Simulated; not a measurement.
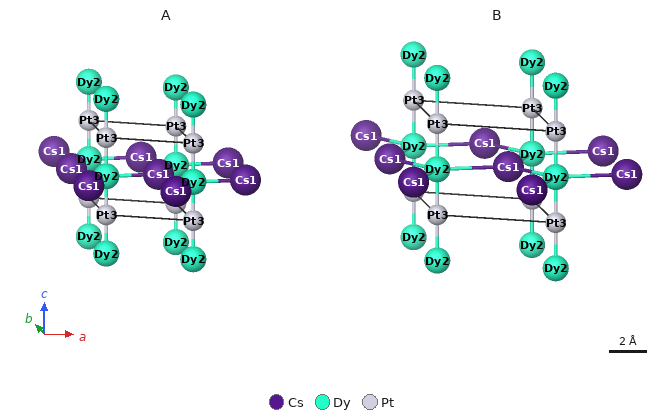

Two geometries of a crystal of CsDyPt (a generated structure, set up in P-6m2) (coarse preliminary run), drawn at one scale. One is the start of a relaxation, the other its converged end. The picture is a ball-and-stick view of the cell of the calculation, seen slightly off an axis.

The calculation used an electronic-structure code, DFT PBE, scalar-relativistic, plane waves, PAW; 4f electrons in the core of a trivalent norm-conserving potential. (plane-wave cutoff 630 eV; k-point mesh 6 × 6 × 4; occupations gaussian; smearing width 0.1 eV; no spin polarisation; cell and atoms relaxed; force threshold 0.04 eV/Å; at most 70 steps)

### Which of the two is the end point?

Structure B is the relaxed one. After 10 accepted moves (12 points after the start) the energy has fallen by 3.510 eV per cell of the calculation. All forces vanish by symmetry, so only the cell relaxes. The pressure goes from 21.14 to 0.12 GPa. At 2 points the geometry stayed and the basis and grid were re-selected for the new cell (energy shift of 0.266 eV per cell of the calculation at most each time). The atoms keep their places relative to the cell (all moves are under 0.005 Å). Cell: a = b 5.079 → 6.915 Å (+36.1 %), c 4.342 → 5.128 Å (+18.1 %). Volume +118.8 %. Among the contacts that change: Cs1–Dy2 2.933 → 3.992 Å, Dy2–Pt3 2.171 → 2.564 Å. The space group stays P-6m2 (No. 187).

Timing: the PBE cell relaxation behind this (3 atoms in its input) took 7.6 min of wall time on one thread of AMD EPYC (Zen 3), with a peak memory of 0.59 GiB. Command: `dft run input.yaml --threads 1 --pin off --max-ram 2560MiB --backend cpu --events-out ev --progress --plain --runs-dir out`. The host was shared, so the time is rough. The program was a development build.
